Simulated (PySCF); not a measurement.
C4H6OSSi: NMR shielding calculation

System: C4H6OSSi, SMILES O[SiH2]c1cccs1.
Method: GIAO PBE0/6-31G* NMR shielding, non-relativistic, gas phase (PySCF 2.14.0).

The geometry comes from this level: GFN2-xTB. It belongs to a series of runs on one base structure; here: PBE0/6-31G*; grid level 4. Figures and captions count atoms from 1; the log counts them from 0 in places.

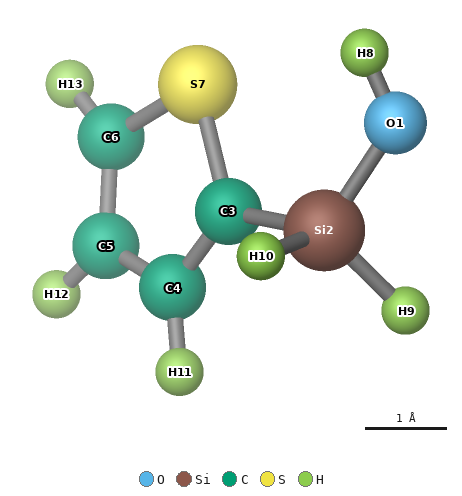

*The structure as given in the input (ball-and-stick view, seen at a tilt; atoms are numbered from 1 in the order of the input).*

Bond lengths as drawn: C–C 1.36 to 1.41 Å, C–H 1.07 to 1.08 Å, C–S 1.72 to 1.74 Å, C–Si 1.88 Å, H–O 0.95 Å, H–Si 1.46 to 1.47 Å and O–Si 1.62 Å.

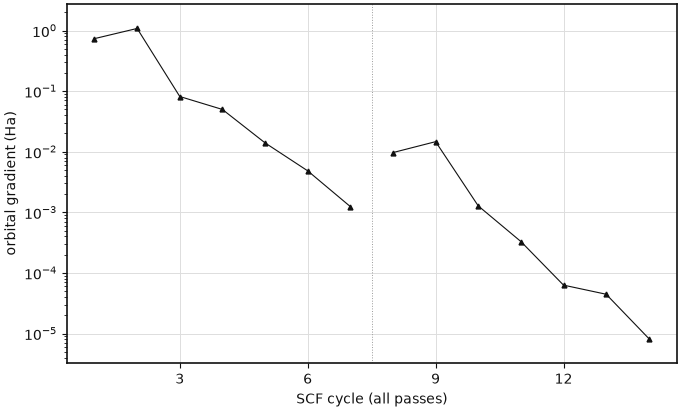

*Convergence of the self-consistent field: orbital gradient against the SCF cycle. The dotted line marks the change from a coarse to the final integration grid.*

The first 7 cycles use a coarse grid, the final grid takes over at cycle 8, and the field converges after 14 cycles in all.

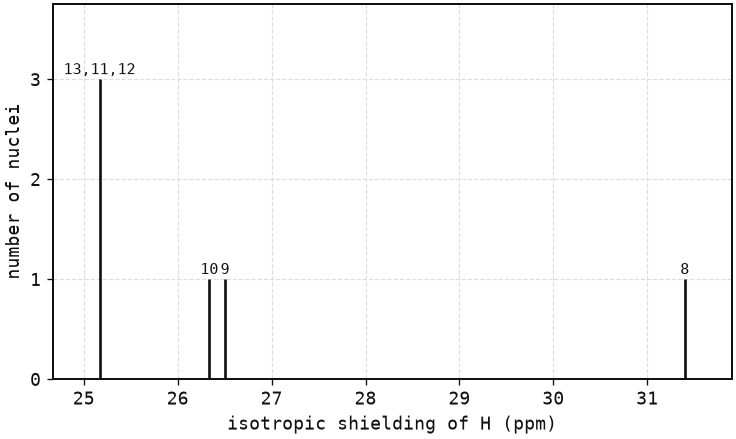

*Isotropic shieldings of the hydrogen nuclei in this fixed geometry, labelled by atom number; shielding grows to the right, so chemical shift grows to the left.*

The least shielded is H13 (25.1 ppm), the most shielded H8 (31.4 ppm).

The input that produced these results follows, with the program's output.

**Input file**
```
{"job": {"kind": "nmr", "xc": "PBE0", "basis": "6-31G*", "pop": false, "grid": 4}, "charge": 0, "multiplicity": 1}
O     -2.740270     1.143828    -0.444396
Si    -2.017501    -0.271862    -0.123094
C     -0.154115    -0.053547     0.002648
C      0.768062    -0.908117     0.529703
C      2.097992    -0.442723     0.450325
C      2.183463     0.774146    -0.144731
S      0.641747     1.365296    -0.612582
H     -2.409588     1.748342    -1.103526
H     -2.588454    -0.636279     1.165738
H     -2.283459    -1.246752    -1.186290
H      0.493270    -1.851331     0.968359
H      2.949086    -0.986909     0.820222
H      3.055378     1.366395    -0.340104
```

The first line tells a small driver script what to run in PySCF; the rest is the geometry in Å.

Run as:
```bash
OMP_NUM_THREADS=1 python <driver script> task.json out
```

**What the program printed**
```
coarse grid: 12400 points
cycle   1  E = -918.3638947511  dE =  1.210e+00  |g| = 7.344e-01  |ddm| = 3.714e+00
cycle   2  E = -918.2341822808  dE =  1.297e-01  |g| = 1.081e+00  |ddm| = 1.541e+00
cycle   3  E = -918.4729054566  dE = -2.387e-01  |g| = 8.143e-02  |ddm| = 1.048e+00
cycle   4  E = -918.4740378774  dE = -1.132e-03  |g| = 4.981e-02  |ddm| = 1.382e-01
cycle   5  E = -918.4746579407  dE = -6.201e-04  |g| = 1.399e-02  |ddm| = 5.901e-02
cycle   6  E = -918.4747034533  dE = -4.551e-05  |g| = 4.836e-03  |ddm| = 1.807e-02
cycle   7  E = -918.4747096682  dE = -6.215e-06  |g| = 1.243e-03  |ddm| = 6.464e-03
final grid: 294552 points
cycle   8  E = -918.3952902486  dE = -8.078e-06  |g| = 9.677e-03  |ddm| = 2.289e-02
cycle   9  E = -918.3952552740  dE =  3.497e-05  |g| = 1.465e-02  |ddm| = 2.748e-02
cycle  10  E = -918.3953158337  dE = -6.056e-05  |g| = 1.276e-03  |ddm| = 1.843e-02
cycle  11  E = -918.3953162759  dE = -4.422e-07  |g| = 3.296e-04  |ddm| = 1.681e-03
cycle  12  E = -918.3953163027  dE = -2.683e-08  |g| = 6.288e-05  |ddm| = 3.596e-04
cycle  13  E = -918.3953163032  dE = -4.634e-10  |g| = 4.448e-05  |ddm| = 9.942e-05
cycle  14  E = -918.3953163037  dE = -4.984e-10  |g| = 8.271e-06  |ddm| = 4.966e-05
converged SCF energy = -918.3953163037

GIAO shielding tensors (ppm)
atom      isotropic    diamagn.    paramagn.     s11        s22        s33       span
  0 O      324.779     388.600     -63.821    296.884    317.807    359.646     62.762
  1 Si     425.063     881.953    -456.890    386.055    400.886    488.248    102.193
  2 C       62.371     262.700    -200.330     -4.973     40.633    151.452    156.425
  3 C       70.792     257.185    -186.393     -9.129     57.540    163.966    173.095
  4 C       76.134     257.165    -181.031      4.621     62.280    161.499    156.878
  5 C       68.793     265.390    -196.597    -11.797     58.772    159.404    171.201
  6 S      319.550    1061.693    -742.143    181.276    357.775    419.598    238.321
  7 H       31.400      29.038       2.362     22.611     28.796     42.793     20.182
  8 H       26.504      30.008      -3.504     22.285     25.412     31.816      9.530
  9 H       26.337      29.918      -3.581     22.264     25.240     31.506      9.241
 10 H       25.171      31.341      -6.170     21.470     25.259     28.783      7.313
 11 H       25.208      28.834      -3.626     21.846     25.543     28.235      6.390
 12 H       25.124      29.489      -4.365     22.009     24.999     28.364      6.355
```

**Summary**

```tsv
quantity	value
outcome	converged
total energy	−918.395316 hartree
HOMO	−6.76 eV
LUMO	−0.40 eV
dipole moment	1.74 D
isotropic shielding, O	324.8 ppm
isotropic shielding, Si	425.1 ppm
isotropic shielding, C	62.4 to 76.1 ppm
isotropic shielding, S	319.5 ppm
isotropic shielding, H	25.1 to 31.4 ppm
hardware	1 CPU thread, shared host
wall time	37 s
peak memory	0.64 GiB
```

**Notes**

Settings chosen away from the usual ones: PBE0/6-31G*; grid level 4.

Hardware: one thread of Arm Neoverse N1. The machine was shared with other jobs.
